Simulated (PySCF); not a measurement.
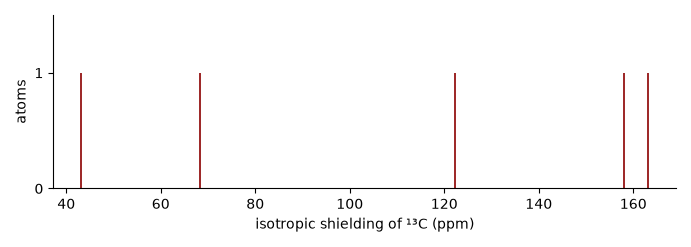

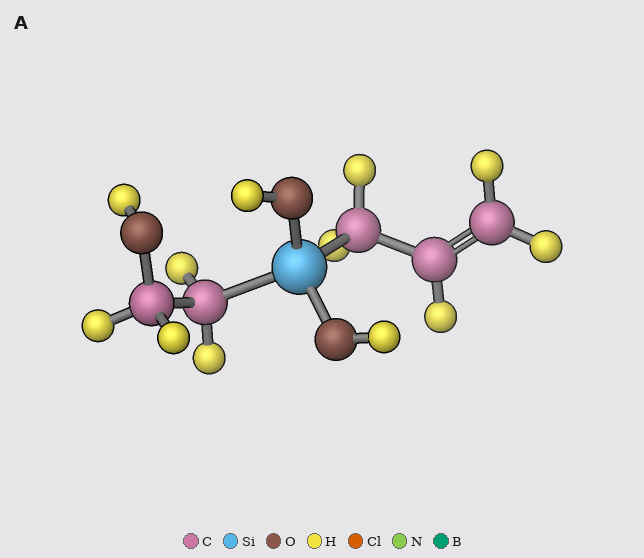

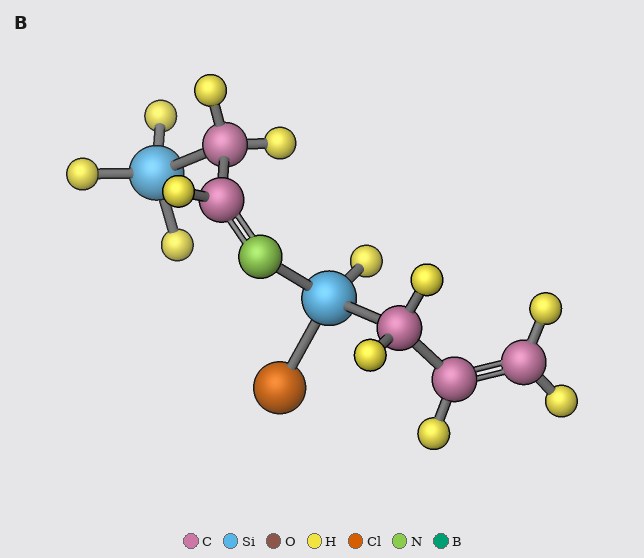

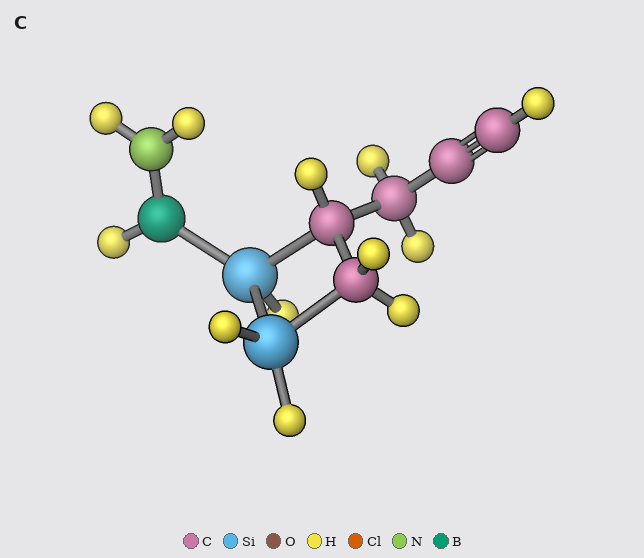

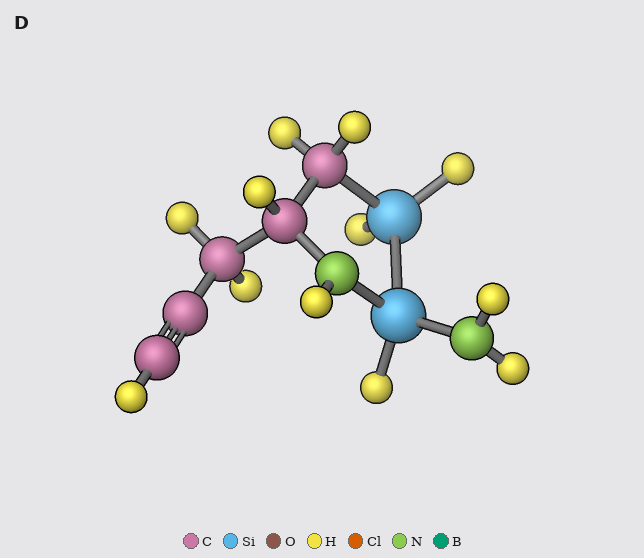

The sticks are computed shieldings of one of the molecules, for one fixed geometry (GFN2-xTB) with near-equal lines merged to their mean. Low shielding means a high chemical shift. Method: GIAO PBE0/pcSseg-1 NMR shielding, non-relativistic, gas phase (PySCF 2.14.0).

### Which molecule gives this pattern?

A, `C=CC[Si](O)(O)CCO`. Its 5 C atoms give lines at 43.2, 68.2, 122.2, 158.0, 163.1 ppm.

The geometry is semi-empirical. Around B, Si such bond lengths and angles can be off by a tenth of an ångström or more and by several degrees, and values that hang on the shape move with them.

Time and hardware: 4 timed runs behind this (PBE0/pcSseg-1 NMR shielding; inputs of 21 atoms) took 78 s to 2.6 min of wall time each, on one thread of AMD EPYC or Intel Xeon at 2.5 GHz. The hosts were shared with other jobs.
